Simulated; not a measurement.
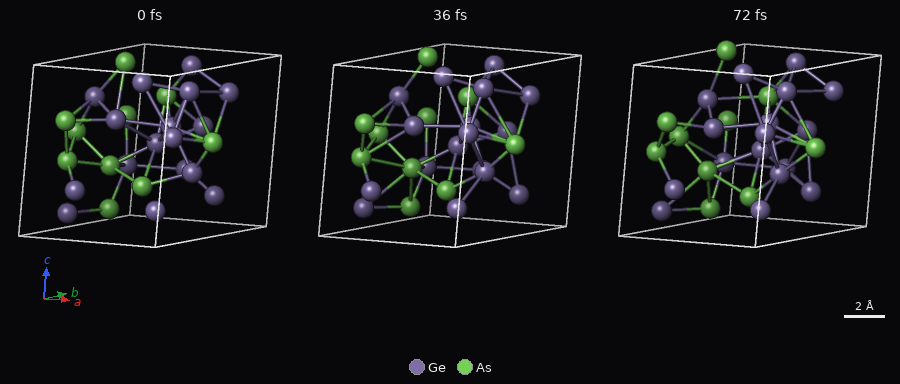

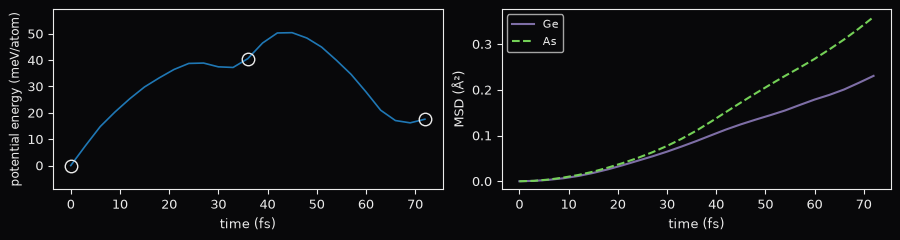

First-principles dynamics of an amorphous cell of composition Ge₁₆As₉ (25 atoms in the cell), 72 fs long. Frames and the history of the run. The picture is a ball-and-stick view of the simulation cell, seen from a free direction. Bonds to atoms that aren't drawn are left out.

Computed with an electronic-structure code, DFT PBE, scalar-relativistic, plane waves, PAW. Settings: plane-wave cutoff 320 eV; k-point mesh 1 × 1 × 1; Fermi-Dirac smearing 0.259 eV; volume 1.05 times that of the reference cell; set temperature 3000 K; time step 3 fs.

What happens in this trajectory?

Root-mean-square distances from the starting positions over the second half, with the common drift of all atoms taken out: As 0.48 Å, Ge 0.40 Å. The run lasts only 72 fs, too short to tell vibration from diffusion. The mean temperature in the second half is 3289 K (standard deviation 390 K). The potential energy in the second half lies on average 35.0 meV per atom above the first frame. The mean pressure there is 5.1 GPa.

Limits of the set-up: the cutoff lies below the recommended one; the periodic images lie only 8.3 Å apart, so the values are limited by the cell's size.

The PBE dynamics run behind this (25 atoms in its input) took 2.3 min on 2 threads of Arm Neoverse V2, with a peak memory of 0.82 GiB. Launch command: `dft run input.yaml --threads 2 --pin off --max-ram 5120MiB --backend cpu --events-out ev --progress --plain --runs-dir out`. The host was shared, so the time is rough. The program was a development build.
